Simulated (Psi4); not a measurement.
Run report: C$_{3}$H$_{7}$B, single-point calculation

- system: C$_{3}$H$_{7}$B, SMILES C=CBC
- method: PBE/def2-SVP, RKS, dispersion D3(BJ) (Psi4 1.11)

The geometry comes from this level: PBE0-D4/def2-TZVP.

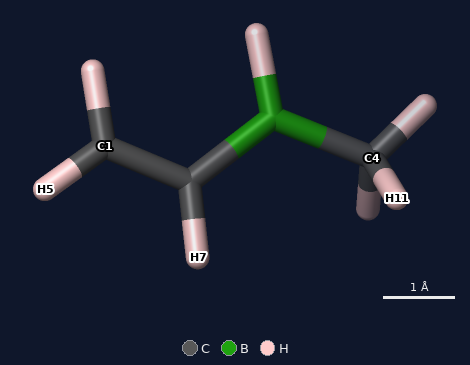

**Figure 1.** The structure (stick view, seen at a tilt; atoms are numbered from 1 in the order of the input).

## Results in brief

- outcome: converged
- total energy: −143.033078 hartree
- dispersion energy: −0.006676 hartree
- basis functions: 91
- HOMO: −7.08 eV
- LUMO: −2.49 eV
- dipole moment: 0.84 D
- hardware: 1 thread of Intel Xeon @ 2.50GHz (Skylake/Cascade Lake), 176 GiB of memory available, shared host
- wall time: 14 s
- peak memory: 0.77 GiB

## The input (input.inp)
```
memory 1.6 GB

molecule m {
  0 1
  C
  C 1 1.336913
  B 2 1.544058 1 121.14888
  C 3 1.56038 2 121.8707 1 179.43695
  H 1 1.086979 2 123.02449 3 -179.72302
  H 1 1.086633 5 116.42518 2 -179.87537
  H 2 1.090512 1 117.61317 6 179.93623
  H 3 1.203028 2 116.65593 7 179.70962
  H 4 1.09793 3 109.73541 8 -122.82646
  H 4 1.08995 9 108.39568 3 -126.93287
  H 4 1.097989 10 108.38955 9 112.9385
  units angstrom
  symmetry c1
}

set {
  basis def2-SVP
  reference rks
}

E, wfn = energy("pbe-d3(bj)", return_wfn=True)
```

Launch command:
```bash
psi4 -n 1 input.inp input.out
```

## Log
```
Psi4 1.11 release

   => Loading Basis Set <=

    Name: DEF2-SVP
    Role: ORBITAL
    Keyword: BASIS

   => PBE-D3(BJ): Empirical Dispersion <=

        s6 =       1.000000
        s8 =       0.787500
        a1 =       0.428900
        a2 =       4.440700

         ---------------------------------------------------------
                                   SCF
                              RKS Reference
                        1 Threads,   1525 MiB Core
         ---------------------------------------------------------

  ==> Geometry <==

    Molecular point group: c1
    Full point group: C1

    Geometry (in Angstrom), charge = 0, multiplicity = 1:

       Center              X                  Y                   Z               Mass
    ------------   -----------------  -----------------  -----------------  -----------------
         C           -0.003750435751     0.665561735795    -1.822070532895    12.000000000000
         C           -0.003750435751     0.665561735795    -0.485157532895    12.000000000000
         B           -0.003750435751    -0.655883415531     0.313527523558    11.009305360000
         C            0.009271605982    -0.675573871397     1.873728939010    12.000000000000
         H            0.000655275563     1.576915254693    -2.414471326059     1.007825032230
         H           -0.006157560452    -0.270226167942    -2.374398770140     1.007825032230
         H           -0.000189351842     1.631854653971     0.020294479773     1.007825032230
         H           -0.013305640579    -1.673909338669    -0.327415755261     1.007825032230
         H           -0.853657677429    -0.116518539873     2.258775005119     1.007825032230
         H            0.009289264930    -1.665380302620     2.330099655530     1.007825032230
         H            0.883250965536    -0.123495988732     2.243796412137     1.007825032230

  Running in c1 symmetry.

  Rotational constants: A =      1.13719  B =      0.12655  C =      0.11627 [cm^-1]
  Rotational constants: A =  34092.17280  B =   3793.98780  C =   3485.68120 [MHz]
  Nuclear repulsion =   98.722262806250868

  Charge       = 0
  Multiplicity = 1
  Electrons    = 30
  Nalpha       = 15
  Nbeta        = 15

  ==> Algorithm <==

  SCF Algorithm Type is DF.
  DIIS enabled.
  MOM disabled.
  Fractional occupation disabled.
  Guess Type is SAD.
  Energy threshold   = 1.00e-06
  Density threshold  = 1.00e-06
  Integral threshold = 1.00e-12

  ==> Primary Basis <==

  Basis Set: DEF2-SVP
    Blend: DEF2-SVP
    Number of shells: 45
    Number of basis functions: 91
    Number of Cartesian functions: 95
    Spherical Harmonics?: true
    Max angular momentum: 2

  ==> DFT Potential <==

   => LibXC <=

    Version 7.1.2

   => Composite Functional: PBE-D3BJ2B <=

    PBE GGA Exchange-Correlation Functional

    Deriv               =              1
    GGA                 =           TRUE
    Meta                =          FALSE

    Exchange Hybrid     =          FALSE
    MP2 Hybrid          =          FALSE

   => Exchange Functionals <=

    1.0000     XC_GGA_X_PBE

   => Correlation Functionals <=

    1.0000     XC_GGA_C_PBE

   => LibXC Density Thresholds  <==

    XC_GGA_C_PBE:  1.00E-12
    XC_GGA_X_PBE:  1.00E-15

   => Molecular Quadrature <=

    Radial Scheme          =       TREUTLER
    Pruning Scheme         =           NONE
    Nuclear Scheme         =       TREUTLER

    Blocking Scheme        =         OCTREE
    BS radius alpha        =              1
    Pruning alpha          =              1
    Radial Points          =             75
    Spherical Points       =            302
    Total Points           =         236824
    Total Blocks           =           1812
    Max Points             =            256
    Max Functions          =             90
    Weights Tolerance      =       1.00E-15

   => Loading Basis Set <=

    Name: (DEF2-SVP AUX)
    Role: JKFIT
    Keyword: DF_BASIS_SCF

  ==> Integral Setup <==

  DFHelper Memory: AOs need 0.029 GiB; user supplied 0.610 GiB.
  SCF_SUBTYPE=INCORE selected. In-core MEM_DF algorithm will be used.
  Using in-core AOs.

  ==> MemDFJK: Density-Fitted J/K Matrices <==

    J tasked:                   Yes
    K tasked:                    No
    wK tasked:                   No
    Memory [MiB]:               624
    Algorithm:                 Core
    Schwarz Cutoff:           1E-12
    Mask sparsity (%):       2.8740
    Fitting Condition:        1E-10

   => Auxiliary Basis Set <=

  Basis Set: (DEF2-SVP AUX)
    Blend: DEF2-UNIVERSAL-JKFIT
    Number of shells: 142
    Number of basis functions: 426
    Number of Cartesian functions: 496
    Spherical Harmonics?: true
    Max angular momentum: 4

  Cached 100.0% of DFT collocation blocks in 0.507 [GiB].

  Minimum eigenvalue in the overlap matrix is 2.7971100150E-03.
  Reciprocal condition number of the overlap matrix is 4.8159389439E-04.
    Using symmetric orthogonalization.

  ==> Pre-Iterations <==

  SCF Guess: Superposition of Atomic Densities via on-the-fly atomic UHF (no occupation information).

   -------------------------
    Irrep   Nso     Nmo
   -------------------------
     A         91      91
   -------------------------
    Total      91      91
   -------------------------

  ==> Iterations <==

                           Total Energy        Delta E     RMS |[F,P]|

   @DF-RKS iter SAD:  -142.33449371906411   -1.42334e+02   0.00000e+00
   @DF-RKS iter   1:  -142.48426631600108   -1.49773e-01   1.06067e-02 ADIIS/DIIS
   @DF-RKS iter   2:  -141.93095769528733    5.53309e-01   1.43863e-02 ADIIS/DIIS
   @DF-RKS iter   3:  -143.01188601616053   -1.08093e+00   2.01745e-03 ADIIS/DIIS
   @DF-RKS iter   4:  -143.00816600664001    3.72001e-03   2.26233e-03 ADIIS/DIIS
   @DF-RKS iter   5:  -143.03299203182786   -2.48260e-02   1.23548e-04 ADIIS/DIIS
   @DF-RKS iter   6:  -143.03306811942753   -7.60876e-05   4.47063e-05 DIIS
   @DF-RKS iter   7:  -143.03307604260058   -7.92317e-06   2.14551e-05 DIIS
   @DF-RKS iter   8:  -143.03307824637790   -2.20378e-06   2.84816e-06 DIIS
   @DF-RKS iter   9:  -143.03307828433813   -3.79602e-08   4.62663e-07 DIIS
  Energy and wave function converged.

  ==> Post-Iterations <==

   Electrons on quadrature grid:
      Ntotal   =   30.0000129375 ; deviation = 1.294e-05

    Orbital Energies [Eh]
    ---------------------

    Doubly Occupied:

       1A     -9.912042     2A     -9.881382     3A     -9.867991
       4A     -6.499800     5A     -0.687466     6A     -0.619238
       7A     -0.513648     8A     -0.435816     9A     -0.386108
      10A     -0.365361    11A     -0.349707    12A     -0.330763
      13A     -0.275101    14A     -0.262828    15A     -0.260201

    Virtual:

      16A     -0.091525    17A      0.016028    18A      0.056461
      19A      0.066016    20A      0.087104    21A      0.109679
      22A      0.121492    23A      0.130113    24A      0.173536
      25A      0.195537    26A      0.216724    27A      0.266223
      28A      0.291659    29A      0.317737    30A      0.355292
      31A      0.380633    32A      0.422963    33A      0.440537
      34A      0.468584    35A      0.494942    36A      0.549967
      37A      0.553397    38A      0.579402    39A      0.600281
      40A      0.615398    41A      0.619393    42A      0.632376
      43A      0.645069    44A      0.659067    45A      0.673909
      46A      0.721466    47A      0.765213    48A      0.809942
      49A      0.896516    50A      0.914390    51A      0.968000
      52A      1.042184    53A      1.139169    54A      1.175691
      55A      1.201002    56A      1.307447    57A      1.337856
      58A      1.370521    59A      1.479679    60A      1.515277
      61A      1.547750    62A      1.561039    63A      1.605079
      64A      1.674257    65A      1.707734    66A      1.709386
      67A      1.732570    68A      1.810694    69A      1.812969
      70A      1.865427    71A      1.880309    72A      1.899034
      73A      1.908167    74A      2.009920    75A      2.075224
      76A      2.089307    77A      2.243709    78A      2.280456
      79A      2.308892    80A      2.364316    81A      2.365081
      82A      2.426606    83A      2.460841    84A      2.533533
      85A      2.642910    86A      2.699438    87A      2.733118
      88A      2.864443    89A      2.888989    90A      3.016828
      91A      3.191918

    Final Occupation by Irrep:
              A
    DOCC [    15 ]
    NA   [    15 ]
    NB   [    15 ]

  @DF-RKS Final Energy:  -143.03307828433813

   => Energetics <=

    Nuclear Repulsion Energy =             98.7222628062508676
    One-Electron Energy =                -385.9865919212988956
    Two-Electron Energy =                 166.8960220782787758
    DFT Exchange-Correlation Energy =     -22.6580948721875650
    Empirical Dispersion Energy =          -0.0066763753812936
    VV10 Nonlocal Energy =                  0.0000000000000000
    Total Energy =                       -143.0330782843381314

Computation Completed

Properties will be evaluated at   0.000000,   0.000000,   0.000000 [a0]

Properties computed using the SCF density matrix

 Multipole Moments:

 ------------------------------------------------------------------------------------
     Multipole            Electronic (a.u.)      Nuclear  (a.u.)        Total (a.u.)
 ------------------------------------------------------------------------------------

 L = 1.  Multiply by 2.5417464519 to convert [e a0] to [Debye]
 Dipole X            :         -0.0189097            0.0222185            0.0033088
 Dipole Y            :          0.2987832            0.0247934            0.3235766
 Dipole Z            :         -1.3858561            1.3290870           -0.0567691
 Magnitude           :                                                    0.3285354

 ------------------------------------------------------------------------------------

	total time  =         12 seconds =       0.20 minutes

    Psi4 run time: 0:00:12.03
```

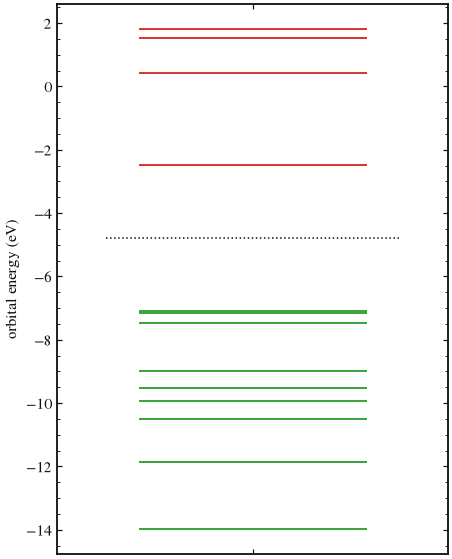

**Figure 2.** Orbital energies near the frontier; the dotted line parts filled from empty levels, and levels within 0.02 eV of each other stand side by side. Highest filled −7.08 eV, lowest empty −2.49 eV, 4.59 eV apart.
